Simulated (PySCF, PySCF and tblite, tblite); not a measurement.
# C₅H₈O₄: a path driven as a shift of bonds, and NMR exchange

How fast is a shift of bonds in C₅H₈O₄ (`COC(=O)/C=C(\O)OC`), and when do the exchanging lines merge?

Computed with tblite 0.8.0 (tight binding) and PySCF 2.14.0 (DFT, with response routines of our own); each step states its level. Atoms count from 0 throughout.

## 1. The molecule as given

17 atoms, charge 0, multiplicity 1; geometry from: force field or distance geometry start.

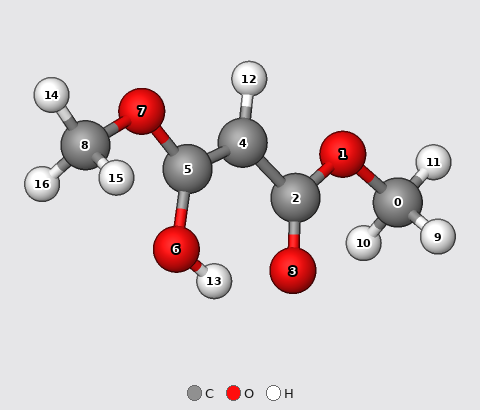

The starting geometry (carbon grey, oxygen red, hydrogen white), atoms numbered.

## 2. GFN2-xTB relaxation, start minimum

What the job is given:

```
{"job": {"xc": "GFN2-xTB", "basis": "xTB", "kind": "relax"}, "charge": 0, "multiplicity": 1}
C      3.418500    -1.129500    -0.209200
O      2.427400    -0.081200    -0.233500
C      1.168800    -0.531700    -0.094100
O      0.790000    -1.680100     0.014700
C      0.245300     0.619500    -0.118900
C     -1.087400     0.479500    -0.023100
O     -1.700800    -0.743300     0.119700
O     -1.846100     1.635400    -0.055400
C     -3.245400     1.382300     0.060700
H      3.376300    -1.667100     0.748100
H      3.250400    -1.813700    -1.049000
H      4.392600    -0.670200    -0.314100
H      0.681900     1.605500    -0.227600
H     -1.008500    -1.446000     0.128800
H     -3.768800     2.358500     0.019500
H     -3.489000     0.919100     1.033800
H     -3.612400     0.775100    -0.768500
```

The run is started by

```
$ OMP_NUM_THREADS=1 python ens_run.py task.json out
```

The driver reads the study from task.json and runs its stages one after another.

The log of the run:

```text
step      E/eV     max force
  0    -844.84801    2.193
  1    -845.00061    1.086
  2    -845.04592    0.567
  3    -845.06013    0.323
  4    -845.07107    0.305
  5    -845.08120    0.326
  6    -845.09081    0.246
  7    -845.09415    0.184
  8    -845.09706    0.176
  9    -845.09912    0.126
 10    -845.10097    0.134
 11    -845.10298    0.126
 12    -845.10532    0.127
 13    -845.10735    0.124
 14    -845.10874    0.078
 15    -845.10972    0.077
 16    -845.11075    0.092
 17    -845.11193    0.098
 18    -845.11301    0.092
 19    -845.11391    0.069
 20    -845.11481    0.111
 21    -845.11593    0.125
 22    -845.11719    0.111
 23    -845.11839    0.095
 24    -845.11950    0.111
 25    -845.12070    0.105
 26    -845.12198    0.094
 27    -845.12293    0.088
 28    -845.12337    0.047
 29    -845.12360    0.035
 30    -845.12380    0.031
 31    -845.12399    0.040
 32    -845.12413    0.031
 33    -845.12424    0.026
 34    -845.12436    0.025
 35    -845.12448    0.025
 36    -845.12457    0.017
 37    -845.12460    0.011
 38    -845.12462    0.013
 39    -845.12463    0.013
 40    -845.12465    0.012
 41    -845.12467    0.014
 42    -845.12469    0.013
 43    -845.12470    0.009
 44    -845.12472    0.007
 45    -845.12472    0.004
 46    -845.12472    0.002
```

The energy fell by 0.277 eV, and the atoms moved 0.11 Å (root mean square).

## 3. Relaxed scan, to the middle

What the job is given:

```
{"job": {"xc": "GFN2-xTB", "basis": "xTB", "coordinate": [["d", [13, 6], 1], ["d", [13, 3], -1]], "kind": "drive"}, "charge": 0, "multiplicity": 1}
C      3.359615    -1.193745    -0.199844
O      2.456466    -0.100299    -0.222132
C      1.158396    -0.407588    -0.106901
O      0.768961    -1.572381     0.011720
C      0.289081     0.729108    -0.135153
C     -1.057916     0.537511    -0.024939
O     -1.602865    -0.658864     0.107433
O     -1.881778     1.581198    -0.049129
C     -3.270573     1.312108     0.071040
H      3.275087    -1.739538     0.742511
H      3.147547    -1.880639    -1.022200
H      4.353445    -0.766751    -0.305527
H      0.701390     1.713165    -0.241169
H     -0.838311    -1.317205     0.105186
H     -3.761858     2.280951     0.027352
H     -3.489191     0.819299     1.020545
H     -3.614494     0.675700    -0.746826
```

The log of the run:

```text
point  coordinate     E/eV
  0     -0.476     -845.10990
  1     -0.325     -845.07448
  2     -0.167     -845.03166
  3      0.000     -845.01322
```

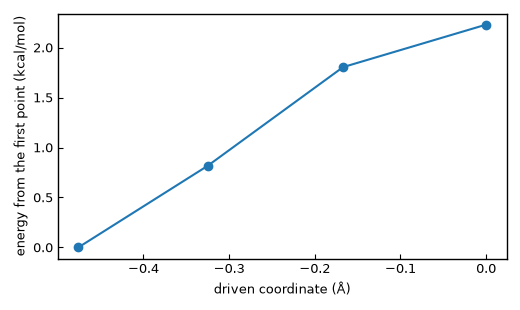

Energy along the scan.

## 4. Relaxed scan, from the middle, back

What the job is given:

```
{"job": {"xc": "GFN2-xTB", "basis": "xTB", "coordinate": [["d", [13, 6], 1], ["d", [13, 3], -1]], "kind": "drive"}, "charge": 0, "multiplicity": 1}
C      3.306036    -1.229664    -0.199468
O      2.455026    -0.093309    -0.222424
C      1.148521    -0.320912    -0.115708
O      0.714381    -1.514360     0.003528
C      0.294124     0.782775    -0.139411
C     -1.073243     0.526783    -0.023138
O     -1.536498    -0.654933     0.100020
O     -1.897951     1.570189    -0.045769
C     -3.285311     1.296603     0.075114
H      3.193605    -1.774242     0.740472
H      3.071899    -1.903078    -1.026942
H      4.318239    -0.844937    -0.297640
H      0.667444     1.781626    -0.242393
H     -0.504229    -1.331679     0.077071
H     -3.780493     2.263374     0.032923
H     -3.496347     0.798981     1.023653
H     -3.624421     0.657886    -0.742825
```

The log of the run:

```text
point  coordinate     E/eV
  0     -0.083     -845.01811
  1     -0.166     -845.03307
  2     -0.246     -845.05283
  3     -0.324     -845.07437
  4     -0.400     -845.09514
  5     -0.474     -845.11022
  6     -0.548     -845.12059
  7     -0.619     -845.12294
```

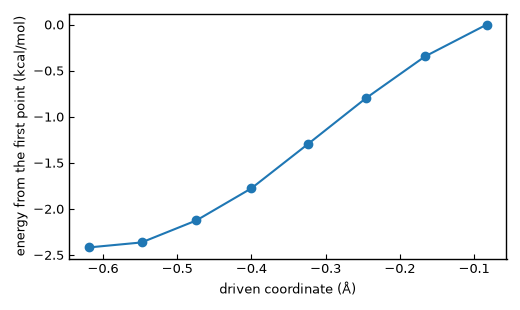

Energy along the scan.

## 5. Relaxed scan, from the middle, on

job is that of step 4.

The log of the run:

```text
point  coordinate     E/eV
  0      0.084     -845.01835
  1      0.166     -845.03260
  2      0.247     -845.05302
  3      0.324     -845.07454
  4      0.400     -845.09522
  5      0.474     -845.11014
  6      0.548     -845.12042
  7      0.620     -845.12288
```

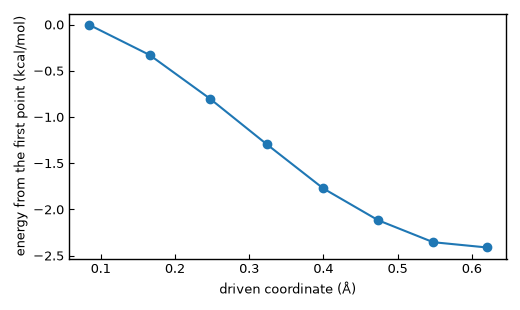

Energy along the scan.

## 6. Nudged elastic band, leg 1

What the job is given:

```
{"job": {"xc": "GFN2-xTB", "basis": "xTB", "kind": "neb"}, "charge": 0, "multiplicity": 1}
C      3.354938    -1.194868    -0.213334
O      2.452507    -0.100677    -0.225690
C      1.154132    -0.407759    -0.113357
O      0.763436    -1.573074    -0.004527
C      0.285613     0.729720    -0.132099
C     -1.061418     0.538294    -0.022194
O     -1.607508    -0.658443     0.101943
O     -1.884364     1.582862    -0.038261
C     -3.273024     1.314022     0.084044
H      3.264712    -1.753776     0.720770
H      3.147451    -1.870277    -1.046310
H      4.349397    -0.766694    -0.307829
H      0.697944     1.714428    -0.231584
H     -0.843816    -1.317658     0.093248
H     -3.764526     2.282729     0.038955
H     -3.489849     0.823058     1.034956
H     -3.617800     0.675611    -0.731870
```

The log of the run:

```text
image   E - E0 / eV
  0       0.0000
  1       0.0066
  2       0.0521
  3       0.1116
  4       0.0418
  5       0.0046
  6      -0.0000
```

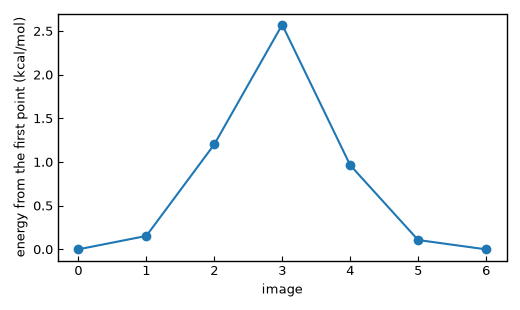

Energy along the band.

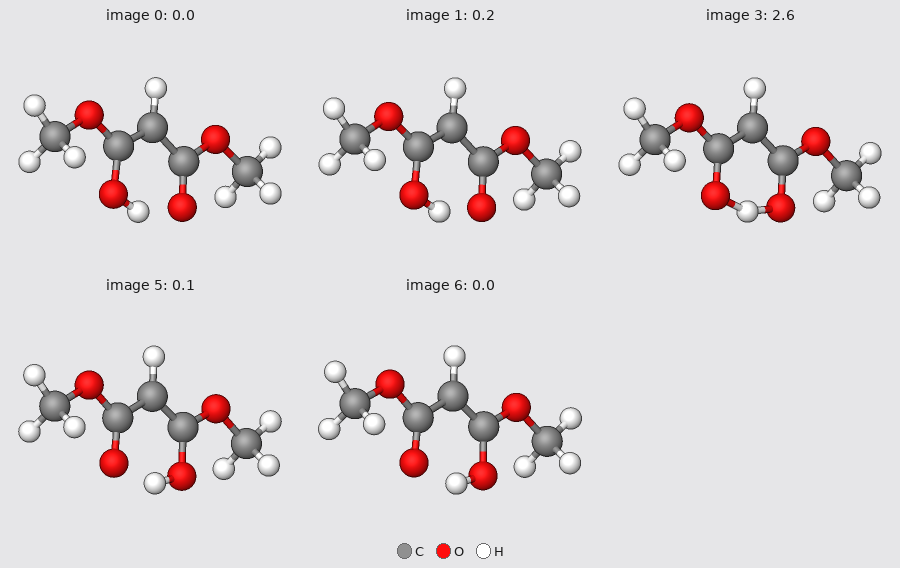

Images along the band, with energies in kcal/mol.

## 7. Saddle search, leg 1

What the job is given:

```
{"job": {"xc": "GFN2-xTB", "basis": "xTB", "kind": "saddle"}, "charge": 0, "multiplicity": 1}
C      3.305780    -1.234277    -0.146380
O      2.458659    -0.095825    -0.169895
C      1.151331    -0.320990    -0.064045
O      0.714727    -1.513502     0.051518
C      0.297183     0.782866    -0.080816
C     -1.070992     0.529739     0.038253
O     -1.535861    -0.651306     0.158323
O     -1.895818     1.573264     0.026482
C     -3.283790     1.296751     0.147022
H      3.191721    -1.782218     0.791554
H      3.074763    -1.903904    -0.977508
H      4.318157    -0.849780    -0.240268
H      0.676051     1.778431    -0.186088
H     -0.502777    -1.328864     0.127479
H     -3.780275     2.262994     0.106618
H     -3.498750     0.794300     1.093125
H     -3.620108     0.662321    -0.675372
```

The log of the run:

```text
step      E/eV     max force
  0    -845.01315   0.0373
  1    -845.01385   0.0036
lowest wavenumbers (cm-1): -1087.6 74.9 101.3 107.7 153.6 168.6
```

Point group C2v; 1 imaginary mode, 1088i cm⁻¹, carried by H13. Steps downhill from it reached both ends.

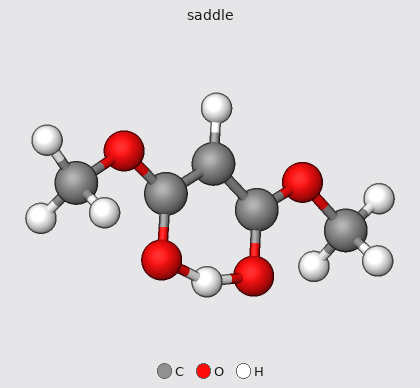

The saddle point.

## 8. DFT refinement, start: PBE0-D3(BJ)/def2-SVP

What the job is given:

```
{"job": {"xc": "PBE0", "basis": "def2-SVP", "kind": "refine"}, "charge": 0, "multiplicity": 1}
C      3.359615    -1.193745    -0.199844
O      2.456466    -0.100299    -0.222132
C      1.158396    -0.407588    -0.106901
O      0.768961    -1.572381     0.011720
C      0.289081     0.729108    -0.135153
C     -1.057916     0.537511    -0.024939
O     -1.602865    -0.658864     0.107433
O     -1.881778     1.581198    -0.049129
C     -3.270573     1.312108     0.071040
H      3.275087    -1.739538     0.742511
H      3.147547    -1.880639    -1.022200
H      4.353445    -0.766751    -0.305527
H      0.701390     1.713165    -0.241169
H     -0.838311    -1.317205     0.105186
H     -3.761858     2.280951     0.027352
H     -3.489191     0.819299     1.020545
H     -3.614494     0.675700    -0.746826
```

The log of the run:

```text
step      E/eV     max force
  0    -13479.12665   0.6812
  1    -13479.17623   0.2044
  2    -13479.17945   0.0995
  3    -13479.17964   0.0099
```

Run time: 73 s. Hardware: 1 thread of Intel Xeon Platinum 8375C at 2.90GHz, shared host; peak memory 0.67 GiB.

Relaxing gained 0.053 eV and moved the atoms by 0.06 Å on average (rms).

DFT refinement, saddle of leg 1: PBE0-D3(BJ)/def2-SVP:

What the job is given:

```
{"job": {"xc": "PBE0", "basis": "def2-SVP", "kind": "refine"}, "charge": 0, "multiplicity": 1}
C      3.299732    -1.238277    -0.148424
O      2.459816    -0.093588    -0.169738
C      1.152391    -0.313855    -0.060155
O      0.715255    -1.506368     0.056322
C      0.300903     0.792329    -0.078020
C     -1.066992     0.538663     0.038241
O     -1.531591    -0.643289     0.156068
O     -1.895545     1.579408     0.023148
C     -3.280363     1.289296     0.143175
H      3.184176    -1.781541     0.791846
H      3.055486    -1.909016    -0.974981
H      4.315383    -0.864308    -0.249363
H      0.679533     1.789366    -0.176383
H     -0.501384    -1.320315     0.130434
H     -3.789761     2.248953     0.108259
H     -3.485681     0.781806     1.088152
H     -3.611358     0.650737    -0.678582
```

The log of the run:

```text
step      E/eV     max force
  0    -13479.09510   0.5886
  1    -13479.13985   0.2063
  2    -13479.14158   0.0786
  3    -13479.14240   0.0175
  4    -13479.14248   0.0036
```

Wall time 86 s (1 thread of Intel Xeon Platinum 8375C at 2.90GHz, shared host); peak memory 0.66 GiB.

The energy fell by 0.047 eV, and the atoms moved 0.04 Å (root mean square).

(Continued in part 2 of 2.)
